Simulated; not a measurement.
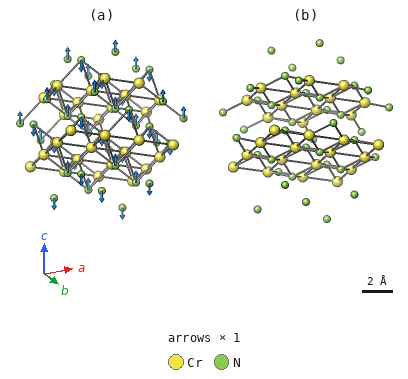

The structure of a crystal of CrN (a generated structure, set up in P4/nmm) (coarse preliminary run) before (left) and after (right) a relaxation, at one scale. The blue arrows give the displacements (the part carried along by the change of the cell is left out), at their true length.

A ball-and-stick model of the atoms within 5.8 Å of the atom that moves most (axes of the cell of the calculation), seen from a free direction.

These are results of DFT PBE, scalar-relativistic, plane waves, PAW, not measurements. Set-up: plane-wave cutoff 420 eV; k-point mesh 6 × 6 × 4; occupations gaussian; smearing width 0.1 eV; collinear spin; cell and atoms relaxed; force threshold 0.04 eV/Å; at most 70 steps.

Summarise the run.

The largest moves relative to the cell, 0.91 Å, are those of N atoms. Cr stays in place. The volume changes by −1.2 %, with a = b 3.516 → 3.573 Å (+1.6 %), c 4.125 → 3.947 Å (−4.3 %). Among the contacts that change: Cr–N 2.371 → 1.889 Å, Cr–Cr 2.486 → 2.526 Å. Among the angles between lasting bonds that change: Cr–N–Cr 95.7° → 142.0°, Cr–N–Cr 63.3° → 83.9°. The space group stays P4/nmm (No. 129). After 10 accepted moves (13 points after the start) the energy has fallen by 6.850 eV per cell of the calculation. The largest force component goes from 5.4 to 0.0094 eV/Å. Pressure: −39.14 GPa at the start and 0.04 GPa at the end. The line search rejected the trial steps at points 8, 10 of the run. At 1 point the geometry stayed and the basis and grid were re-selected for the new cell (energy shift of 0.2 meV per cell of the calculation at most each time). The program noted that the starting moments weren't kept. The run may lie on a higher electronic state than the lowest, so the end point isn't shown to be the ground-state structure.

Limits of the set-up: the k-point mesh is coarse for a cell with partly filled bands.

The PBE cell relaxation behind this (4 atoms in its input) took 3.1 min on one thread of AMD EPYC 7R43 (Zen 3), with a peak memory of 0.38 GiB. Command: `dft run input.yaml --threads 1 --pin off --max-ram 2560MiB --backend cpu --events-out ev --progress --plain --runs-dir out`. The host was shared with other jobs. The program was a development build.
